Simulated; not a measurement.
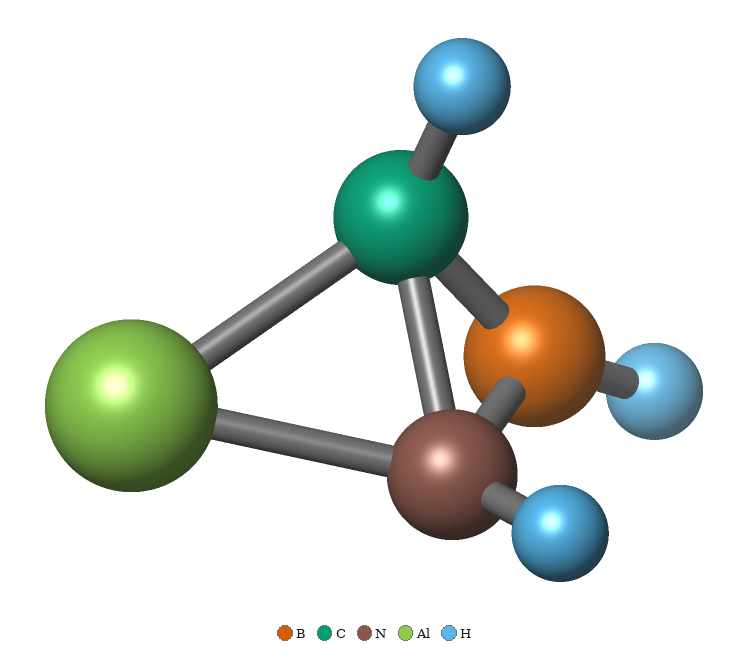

A ball-and-stick model of a molecule.

The geometry was computed by an optimisation with PBE-D4/def2-SVP. No frequency run is at hand to confirm it as a minimum.

**Count the atoms of each element.**

CH3AlBN, 7 atoms: 1 carbon, 3 hydrogen, 1 aluminium, 1 boron and 1 nitrogen.

**How many sets of symmetry-equivalent atoms are there?**

7: 1 B, 1 C, 1 N, 1 Al, 1 H, 1 H, 1 H.

**Give the symmetry (Schoenflies symbol).**

C1.

Timing: the run behind this (7 atoms in its input) took 40 s of wall time on 2 threads of Arm Neoverse V2. The host was shared with other jobs. The program was a development build.
